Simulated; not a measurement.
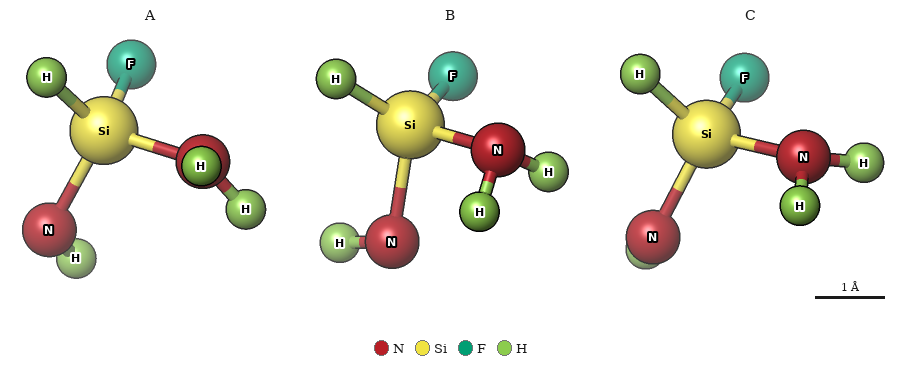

3 geometries from one relaxation of SiN2H4F (multiplicity 2) (coarse preliminary run), in shuffled order. Style: ball-and-stick. Shown at a tilt.

The start comes from a force field.

The calculation used UKS PBE-D4/def2-SVP. (force threshold 0.03 eV/Å; at most 200 steps)

Question: Order the frames from highest to lowest energy.

Answer: B, C, A. They are steps 0, 5, 19, at +1.212 eV, +0.070 eV relative to the last. An H atom moves most after the best rigid fit: 0.88 Å. By element the largest moves are H 0.88 Å, N 0.70 Å, F 0.36 Å, Si 0.13 Å. Among the contacts that change: N–Si 1.659 → 1.742 Å, F–Si 1.593 → 1.643 Å, H–N 1.081 → 1.038 Å, H–Si 1.464 → 1.491 Å. Bond angles that change, for instance: N–Si–N 89.9° → 107.7°, Si–N–H 102.2° → 118.9°, Si–N–H 104.9° → 120.5°. Among other motions, groups turn about N–Si by about 95°. Over 18 accepted moves (19 points after the start) the energy falls by 1.212 eV. Largest force component: 3.3 eV/Å at the start, 0.0073 eV/Å at the end. The line search rejected the trial step at point 12 of the run, counted from 0. The run took roughly 60 core-seconds on a shared host.
